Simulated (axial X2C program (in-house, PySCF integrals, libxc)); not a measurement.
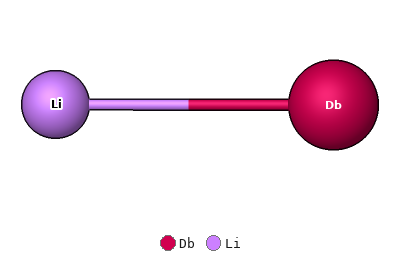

*The molecule at the reference distance of 2.937 Å.*

## DbLi⁺: relativistic diatomic calculation

System: DbLi⁺, single determinant with Ω = 1/2 (not the lowest found).
Method: PBE0, two-component X2C with atomic mean-field Coulomb and Gaunt terms, Db dyall-cv3z, Li dyall-cv3z (cores contracted) (axial X2C program (in-house, PySCF integrals, libxc)).

## Output
```
two-component X2C + atomic mean field  PBE0
basis functions 263  fitting functions 1140  grid points 5084
iter        total energy     max residual
   1     -39650.456498439     1.90e-05
   2     -39650.456498459     1.22e-05
   3     -39650.456498465     1.12e-05
   4     -39650.456498474     5.39e-06
   5     -39650.456498476     2.59e-06
converged
one-electron -53564.25719188  Coulomb 14538.68372747  exact exchange -155.03346455  xc functional -477.36775092  nuclear repulsion 56.75547206  atomic mean-field constant -49.23729066
```

## The points of the curve

| R (Å) | E (hartree) | dipole (D; origin at the first atom, positive when the second is positive) | highest filled (eV) | lowest empty (eV) |
| --- | --- | --- | --- | --- |
| 2.761 | −39650.455199 | 7.57 | −9.39 | −7.57 |
| 2.849 | −39650.456184 | 7.97 | −9.30 | −7.47 |
| 2.937 | −39650.456498 | 8.39 | −9.22 | −7.37 |
| 3.040 | −39650.456219 | 8.88 | −9.12 | −7.27 |
| 3.143 | −39650.455411 | 9.38 | −9.03 | −7.17 |
| 3.275 | −39650.453868 | 10.04 | −8.92 | −7.05 |

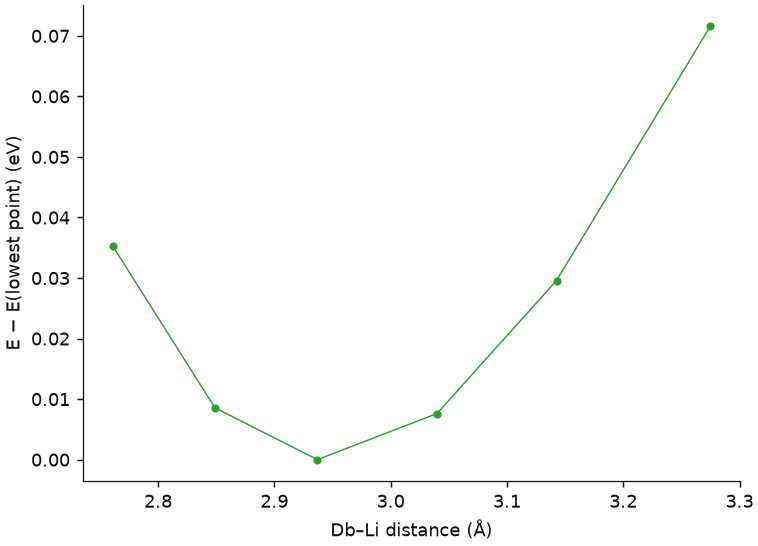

*Energy at 6 bond lengths, for one set of occupations held fixed; the line joins the points.*

A polynomial of degree 4 through 6 points gives rₑ = 2.943 Å, ωₑ = 267.9 cm⁻¹, ωₑxₑ = 2.9 cm⁻¹ and Bₑ = 0.2847 cm⁻¹. The minimum lies 0.67 eV below Db + Li⁺, each computed as one determinant at the same level.

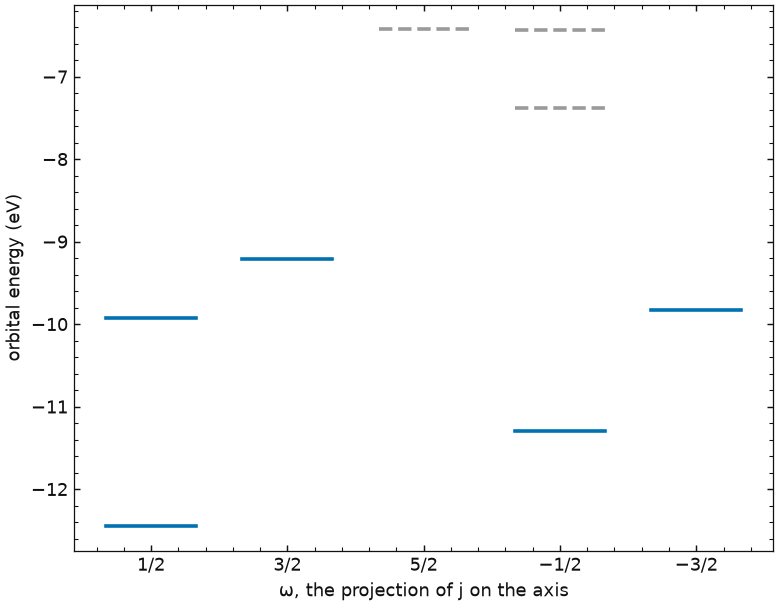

*Orbital energies near the frontier at 2.94 Å, filled (solid) and empty (dashed).*

The highest filled spinor (3/2; 94 % Db d, 4 % Li p) lies at −9.22 eV, the lowest empty one (−1/2; 88 % Db d, 6 % Li p) at −7.37 eV.

## The input
```
{"zs": [105, 3], "q": 1, "bas": ["dyall-cv3z", "dyall-cv3z"], "levels": ["PBE0", "HF", "BP86"], "cc": true, "r0": 2.82, "thr": -1.0, "nmax": 90, "npts": 10, "nst": 2, "ntry": 6}
```

The line is the task of a batch: nuclear charges, charge, bases, the levels to run, a first guess of the distance and further settings. This report covers PBE0 with spin-orbit coupling. The log is that of the reference distance 2.937 Å, started from orbitals converged before.

Launched within a batch (the task file carries these settings):
```bash
python <driver script> task.json out
```

## Summary

| quantity | value |
| --- | --- |
| outcome | converged |
| bond length rₑ | 2.943 Å |
| ωₑ | 267.9 cm⁻¹ |
| energy at the minimum | −39650.45650 hartree |
| depth below the fragments | 0.67 eV |
| hardware | 1 CPU thread, shared host |
| wall time | 9.8 s |

## Remarks

Caveats: 6 of the 10 points asked for were kept.
